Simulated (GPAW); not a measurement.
# Where the electrons go in CsCaH₃

CsCaH₃ in the cubic space group Pm3̄m, with a = 4.637 Å. The map shows the electron density less that of free, spherical, neutral atoms set at the same places, in a plane through a Ca atom and its nearest H neighbour. It comes from a PBE density from GPAW (a 550 eV cutoff and 5 × 5 × 5 k-points). The geometry is the one relaxed with PBE. Red marks more electrons than in the free atoms, blue fewer; grey discs hide the 0.65 Å about each nucleus in or near the plane.

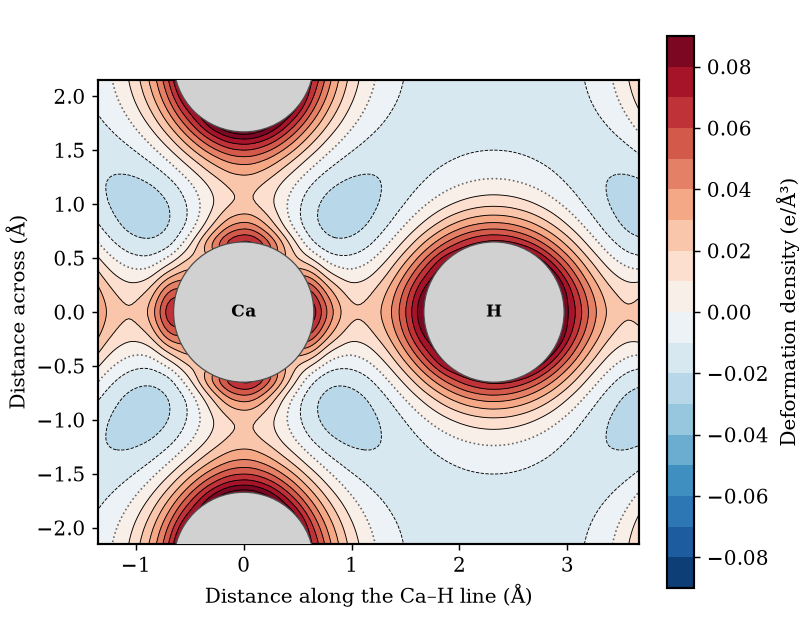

Ca and H are 2.32 Å apart. Halfway between them the deformation density is 0.023 e/Å³. With so little density gathered halfway the bonding is mostly ionic. Summed over the region nearest to each atom, the charges are H −0.14 e, Ca +0.15 e and Cs +0.26 e (positive: electrons lost). Charges counted in this way are much smaller than oxidation numbers. In the whole cell, more than half an ångström from the nuclei, the deformation density runs from −0.036 to 0.135 e/Å³. Whether CsCaH₃ takes this structure at room conditions isn't tested here.

Unless a measurement is named, the values are calculated.

Run time: 6.7 s on 4 MPI ranks of AMD EPYC 7R13 (Zen 3), shared host (GPAW, SCF and density, PBE, CsCaH3, 5 atoms, k-mesh 5×5×5, cutoff 550 eV).
